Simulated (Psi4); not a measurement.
# C3HO (SMILES O=c1[c]c1): levels of theory compared

We compute a comparison of 5 runs (UHF/3-21G, UPBE-D3M(BJ)/6-31+G**, UB2PLYP/jun-cc-pVTZ, ROSCS-MP2/aug-cc-pVDZ) of C3HO. 

Program for the calculation: Psi4 1.11.

5 further runs of the same task are left out: 2 that didn't finish, 3 set aside as unsound or not needed.

### Step 1. The molecule

C3HO: 5 atoms, total charge 0, spin state doublet. As SMILES, `O=c1[c]c1`. The coordinates come from a GFN2-xTB relaxation.

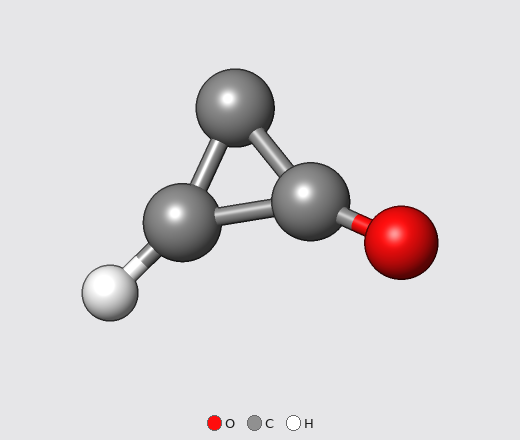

Viewed from a chosen angle; oxygen red, carbon grey, hydrogen white.

### Step 2. Energy and forces at UHF/3-21G (run 1)

The input, calc.py:

```python
import psi4

psi4.set_memory(1600000000)
psi4.set_num_threads(1)
psi4.core.set_output_file('c3ho.out', False)

m = psi4.geometry("""
0 2
O     -0.259320    -0.824240     1.601760
C     -0.084780    -0.526700     0.471990
C      0.113670    -0.752900    -0.927090
C      0.092080     0.522670    -0.519280
H      0.138340     1.581170    -0.627370
units angstrom
symmetry c1
""")

options = {'basis': '3-21G', 'reference': 'uhf', 'puream': True, 'e_convergence': 1e-09, 'd_convergence': 1e-08, 'scf_type': 'pk', 'maxiter': 200}
psi4.set_options(options)

energy_value, wavefunction = psi4.gradient("hf", molecule=m, return_wfn=True)
psi4.oeprop(wavefunction, "LOWDIN_CHARGES", "QUADRUPOLE", "MAYER_INDICES", title="HF")
print('gradient / Eh bohr^-1')
print(energy_value.np.round(6))
print(f'energy = {wavefunction.energy():.10f} Eh')
```

Run with:

```
python calc.py
```

c3ho.out:

```text
[...]
  Running in c1 symmetry.
[...]
  Nuclear repulsion =   89.024036250037540
[...]
  Multiplicity = 2
[...]
  Nalpha       = 14
  Nbeta        = 13
[...]
    Number of basis functions: 38
[...]
   @UHF iter   1:  -187.72909819692501   -5.16377e-01   1.00966e-02 DIIS/ADIIS
[...]
   @UHF iter  24:  -187.80137382678785   -2.58638e-12   9.51613e-09 DIIS
[...]
   @S^2 Observed:                7.886663846E-01
[...]
  @UHF Final Energy:  -187.80137382678785
   => Energetics <=
    Nuclear Repulsion Energy =             89.0240362500375397
    One-Electron Energy =                -430.3950450451692404
    Two-Electron Energy =                 153.5696349683438768
    Total Energy =                       -187.8013738267878523
  UHF NO Occupations:
  HONO-2 :   12  A 1.9960218
  HONO-1 :   13  A 1.9859488
[...]
  -Total Gradient:
     Atom            X                  Y                   Z
    ------   -----------------  -----------------  -----------------
       1        0.001579190213     0.008429182847    -0.008967744656
       2        0.001988535095    -0.010261847596    -0.015983043864
       3       -0.003035964104    -0.011867421938     0.018126086916
       4        0.000247151127     0.008561995556     0.000909873898
       5       -0.000778912331     0.005138091132     0.005914827705
[...]
 Multipole Moments:
 ------------------------------------------------------------------------------------
     Multipole            Electronic (a.u.)      Nuclear  (a.u.)        Total (a.u.)
 ------------------------------------------------------------------------------------
 L = 1.  Multiply by 2.5417464519 to convert [e a0] to [Debye]
 Dipole X            :         -0.0200341            0.1738968            0.1538627
 Dipole Y            :         -0.9273719            1.8458643            0.9184923
 Dipole Z            :         -0.0508278           -0.8168033           -0.8676312
 Magnitude           :                                                    1.2728259
 L = 2.  Multiply by 1.3450342976 to convert [e a0^2] to [Debye ang]
 Quadrupole XX       :        -19.0971368            2.4093552          -16.6877816
 Quadrupole XY       :         -5.4112190            5.5240090            0.1127899
[...]
```

Standard output:

```text
gradient / Eh bohr^-1
[[ 0.001579  0.008429 -0.008968]
 [ 0.001989 -0.010262 -0.015983]
 [-0.003036 -0.011867  0.018126]
 [ 0.000247  0.008562  0.00091 ]
 [-0.000779  0.005138  0.005915]]
energy = -187.8013738268 Eh
```

Wall time 1.6 s (1 thread of Intel Xeon 6975P-C (Granite Rapids), shared host); peak memory 0.18 GiB.

### Step 3. Energy and forces at UPBE-D3M(BJ)/6-31+G(d,p) (Cartesian functions) (run 2)

The input, input.dat:

```
memory 1.6 GB

molecule {
  0 2
  O     -0.259320    -0.824240     1.601760
  C     -0.084780    -0.526700     0.471990
  C      0.113670    -0.752900    -0.927090
  C      0.092080     0.522670    -0.519280
  H      0.138340     1.581170    -0.627370
}

set {
  basis     6-31+G**
  reference uks
  scf_type  pk
}

energy_value = gradient('pbe-d3m(bj)')
```

Run with:

```
psi4 -n 1 input.dat output.dat
```

output.dat:

```text
[...]
  Running in c1 symmetry.
[...]
  Nuclear repulsion =   89.024036250037540
[...]
  Multiplicity = 2
[...]
  Nalpha       = 14
  Nbeta        = 13
[...]
    Number of basis functions: 81
[...]
   @UKS iter   1:  -189.52415437572583   -1.00584e-01   8.56701e-03 DIIS/ADIIS
[...]
   @UKS iter  13:  -189.78512126057359   -9.86233e-12   8.75880e-09 DIIS
[...]
   @S^2 Observed:                7.522114719E-01
[...]
  @UKS Final Energy:  -189.78512126057359
   => Energetics <=
    Nuclear Repulsion Energy =             89.0240362500375397
    One-Electron Energy =                -432.4027608407676553
    Two-Electron Energy =                 178.4547584210174591
    DFT Exchange-Correlation Energy =     -24.8569955083676568
    Empirical Dispersion Energy =          -0.0041595824932584
    VV10 Nonlocal Energy =                  0.0000000000000000
    Total Energy =                       -189.7851212605735896
[...]
 Multipole Moments:
 ------------------------------------------------------------------------------------
     Multipole            Electronic (a.u.)      Nuclear  (a.u.)        Total (a.u.)
 ------------------------------------------------------------------------------------
 L = 1.  Multiply by 2.5417464519 to convert [e a0] to [Debye]
 Dipole X            :         -0.0862694            0.1738968            0.0876274
 Dipole Y            :         -0.8536356            1.8458643            0.9922287
 Dipole Z            :          0.4181496           -0.8168033           -0.3986538
 Magnitude           :                                                    1.0729031
[...]
  -Total Gradient:
     Atom            X                  Y                   Z
    ------   -----------------  -----------------  -----------------
       1        0.007316314072     0.011685841910    -0.047423125565
       2       -0.004627346250    -0.009586767889     0.029326583307
       3       -0.002554542713     0.011261533264     0.019631968257
       4        0.001093076318     0.005308093383    -0.005980297485
       5       -0.001223806515    -0.018660059602     0.004421134581
[...]
```

Wall time 8.7 s (1 thread of Intel Xeon 6975P-C (Granite Rapids), shared host); peak memory 0.54 GiB.

### Step 4. A single-point energy at UB2PLYP/jun-cc-pVTZ (density fitting with cc-pvdz-jkfit, density fitting for correlation) (run 3)

The input, job.json:

```json
{
 "schema_name": "qcschema_input",
 "schema_version": 1,
 "molecule": {
  "schema_name": "qcschema_molecule",
  "schema_version": 2,
  "symbols": ["O", "C", "C", "C", "H"],
  "geometry": [-0.49004378, -1.55758786, 3.02688772, -0.16021098, -0.99531875, 0.89193183, 0.21480517, -1.4227748, -1.75194619, 0.17400598, 0.98770315, -0.98129698, 0.26142471, 2.98797826, -1.18555748],
  "molecular_charge": 0,
  "molecular_multiplicity": 2
 },
 "driver": "energy",
 "model": {
  "method": "b2plyp",
  "basis": "jun-cc-pVTZ"
 },
 "keywords": {
  "reference": "uks",
  "freeze_core": true,
  "df_basis_scf": "cc-pvdz-jkfit"
 }
}
```

Run with:

```
psi4 --qcschema job.json -n 1 --memory 1600MB
```

stdout:

```text
[...]
  Running in c1 symmetry.
[...]
  Nuclear repulsion =   89.024036299629188
[...]
  Multiplicity = 2
[...]
  Nalpha       = 14
  Nbeta        = 13
[...]
    Number of basis functions: 170
[...]
   @DF-UKS iter   1:  -189.56853993797759   -4.88360e-01   3.13702e-03 ADIIS/DIIS
[...]
   @DF-UKS iter  11:  -189.68525397840958   -1.76428e-07   4.54471e-07 DIIS
[...]
   @S^2 Observed:                7.619839708E-01
[...]
    Orbital Energies [Eh]
    ---------------------
    Alpha Occupied:
       1A    -19.773166     2A    -10.770111     3A    -10.706596
       4A    -10.698598     5A     -1.252187     6A     -1.073854
       7A     -0.723591     8A     -0.636683     9A     -0.584778
      10A     -0.536998    11A     -0.528031    12A     -0.434709
      13A     -0.387717    14A     -0.314175
    Alpha Virtual:
      15A      0.003848    16A      0.015953    17A      0.038027
      18A      0.042766    19A      0.052110    20A      0.073592
      21A      0.076052    22A      0.082260    23A      0.091157
      24A      0.097148    25A      0.107980    26A      0.118507
[...]
  @DF-UKS Final Energy:  -189.68525397840958
   => Energetics <=
    Nuclear Repulsion Energy =             89.0240362996291879
    One-Electron Energy =                -432.4954028877107248
    Two-Electron Energy =                 165.8110119689051203
    DFT Exchange-Correlation Energy =     -12.0248993592331619
    Empirical Dispersion Energy =           0.0000000000000000
    VV10 Nonlocal Energy =                  0.0000000000000000
    Total Energy =                       -189.6852539784095768
[...]
 Multipole Moments:
 ------------------------------------------------------------------------------------
     Multipole            Electronic (a.u.)      Nuclear  (a.u.)        Total (a.u.)
 ------------------------------------------------------------------------------------
 L = 1.  Multiply by 2.5417464519 to convert [e a0] to [Debye]
 Dipole X            :         -0.0561371            0.1738968            0.1177597
 Dipole Y            :         -0.7902617            1.8458643            1.0556026
 Dipole Z            :          0.2253263           -0.8168033           -0.5914770
 Magnitude           :                                                    1.2157340
[...]
```

The result, in JSON:

```text
{
 "driver": "energy",
 "model": {
  "method": "b2plyp",
  "basis": "jun-cc-pVTZ"
 },
 "success": true,
 "return_result": -189.90864159749614,
 "properties": {
  "calcinfo_nbasis": 170,
  "calcinfo_nmo": 170,
  "calcinfo_nalpha": 14,
  "calcinfo_nbeta": 13,
  "calcinfo_natom": 5,
  "nuclear_repulsion_energy": 89.02403629962919,
  "return_energy": -189.90864159749614,
  "scf_one_electron_energy": -432.4954028877107,
  "scf_two_electron_energy": 165.81101196890512,
  "scf_xc_energy": -12.024899359233162,
  "scf_dipole_moment": [0.11775973082830332, 1.0556025849714925, -0.5914770167795462],
  "scf_total_energy": -189.68525397840958,
  "scf_iterations": 11
 }
}
```

It took 12 s on 1 thread of Intel Xeon 6975P-C (Granite Rapids), shared host; peak memory 0.78 GiB.

Run 4 isn't shown in full; the table further down has it.

### Step 5. The energy at ROSCS-MP2/aug-cc-pVDZ (density fitting) (run 5)

The input, job.dat:

```
memory 1.6 GB

molecule geom {
  0 2
  O     -0.259320    -0.824240     1.601760
  C     -0.084780    -0.526700     0.471990
  C      0.113670    -0.752900    -0.927090
  C      0.092080     0.522670    -0.519280
  H      0.138340     1.581170    -0.627370
  symmetry c1
}

set {
  basis       aug-cc-pVDZ
  reference   rohf
  scf_type    disk_df
  freeze_core true
  mp2_type    df
}

energy("scs-mp2")
```

Run with:

```
psi4 -n 1 job.dat job.out
```

job.out:

```text
[...]
  Running in c1 symmetry.
[...]
  Nuclear repulsion =   89.024036250037540
[...]
  Multiplicity = 2
[...]
  Nalpha       = 14
  Nbeta        = 13
[...]
    Number of basis functions: 101
[...]
   @DF-ROHF iter   1:  -188.84751631065350   -7.48564e-01   2.74042e-03 DIIS
[...]
   @DF-ROHF iter  15:  -188.91175782297321   -1.52909e-11   7.84292e-09 DIIS
[...]
    Orbital Energies [Eh]
    ---------------------
    Doubly Occupied:
       1A    -20.587245     2A    -11.401012     3A    -11.326882
       4A    -11.325001     5A     -1.435716     6A     -1.236110
       7A     -0.832069     8A     -0.734463     9A     -0.665164
      10A     -0.615577    11A     -0.603214    12A     -0.478766
      13A     -0.443278
    Singly Occupied:
      14A     -0.195060
[...]
  @DF-ROHF Final Energy:  -188.91175782297321
   => Energetics <=
    Nuclear Repulsion Energy =             89.0240362500375397
    One-Electron Energy =                -432.0907624802297846
    Two-Electron Energy =                 154.1549684072190303
    Total Energy =                       -188.9117578229731862
[...]
 Multipole Moments:
 ------------------------------------------------------------------------------------
     Multipole            Electronic (a.u.)      Nuclear  (a.u.)        Total (a.u.)
 ------------------------------------------------------------------------------------
 L = 1.  Multiply by 2.5417464519 to convert [e a0] to [Debye]
 Dipole X            :         -0.0071435            0.1738968            0.1667533
 Dipole Y            :         -0.7919754            1.8458643            1.0538889
 Dipole Z            :         -0.1094029           -0.8168033           -0.9262063
 Magnitude           :                                                    1.4129213
[...]
	SCS-MP2 Total Energy (a.u.)        :  -189.45885196481899
	SOS-MP2 Total Energy (a.u.)        :  -189.44397916886828
	SCSN-MP2 Total Energy (a.u.)       :  -189.18956902930577
[...]
	SOS-PI-MP2 Total Energy (a.u.)     :  -189.48491927239868
[...]
	MP2 Total Energy (a.u.)            :  -189.48070928432432
[...]
```

It took 11 s on 1 thread of Intel Xeon 6975P-C (Granite Rapids), shared host; peak memory 0.88 GiB.

### Step 6. All runs side by side

```tsv
run	level	Cartesian functions	symmetry	energy (Eh)	HOMO energy (eV)	LUMO energy (eV)	⟨S²⟩	wall time
1	UHF/3-21G	no	c1	-187.801374	-10.53	0.90	0.789	1.6 s
2	UPBE-D3M(BJ)/6-31+G** (Cartesian functions)	yes	auto	-189.785121	-5.67	-4.58	0.752	8.7 s
3	UB2PLYP/jun-cc-pVTZ (density fitting with cc-pvdz-jkfit, density fitting for correlation)	no	auto	-189.908642	-8.55	-2.28	0.762	12 s
4	UB2PLYP/jun-cc-pVTZ (density fitting, density fitting for correlation)	no	auto	-189.908906	-8.55	-2.28	0.762	20 s
5	ROSCS-MP2/aug-cc-pVDZ (density fitting)	no	c1	-189.458852	–	–	–	11 s
```

### Step 7. What came out

```
                                          quantity          value
                               run 5: total energy  -189.45885 Eh
run 5: correlation energy (4 core orbitals frozen)     -547.1 mEh
```

What this shows: Totals of different functionals can't be ranked against each other. All runs together took 53 s, the longest 20 s.
